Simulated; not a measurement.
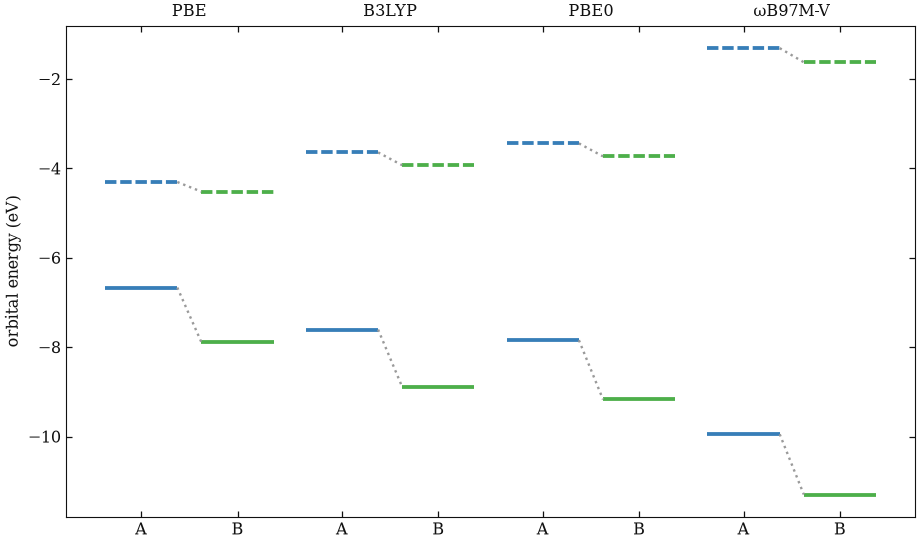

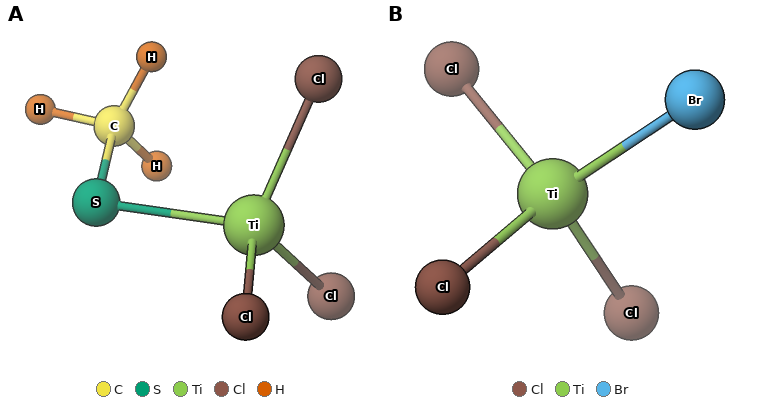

One change: A, CH₃Cl₃STi (SMILES C[S][Ti]([Cl])([Cl])[Cl]), becomes B, TiBrCl₃ (SMILES [Cl][Ti]([Cl])([Cl])[Br]). CH₃S (bound through S) on Ti is replaced by Br. HOMO (solid) and LUMO (dashed) computed in def2-TZVPP at PBE0-D4/def2-TZVP geometries, both minima by their frequencies, gas phase.

Question: What does the change do to HOMO and LUMO?

Answer: PBE: the HOMO falls by 1.22 eV, the LUMO falls by 0.22 eV, and the separation goes from 2.36 to 3.37 eV. B3LYP: the HOMO falls by 1.28 eV, the LUMO falls by 0.29 eV, and the separation goes from 3.96 to 4.96 eV. PBE0: the HOMO falls by 1.33 eV, the LUMO falls by 0.29 eV, and the separation goes from 4.40 to 5.44 eV. ωB97M-V: the HOMO falls by 1.35 eV, the LUMO falls by 0.32 eV, and the separation goes from 8.64 to 9.67 eV.

Question: Do the functionals agree on the effect?

Answer: They agree on the direction for both levels; the HOMO shift lies between −1.35 and −1.22 eV and the LUMO shift between −0.32 and −0.22 eV, while the separations themselves differ by up to 6.3 eV between functionals.
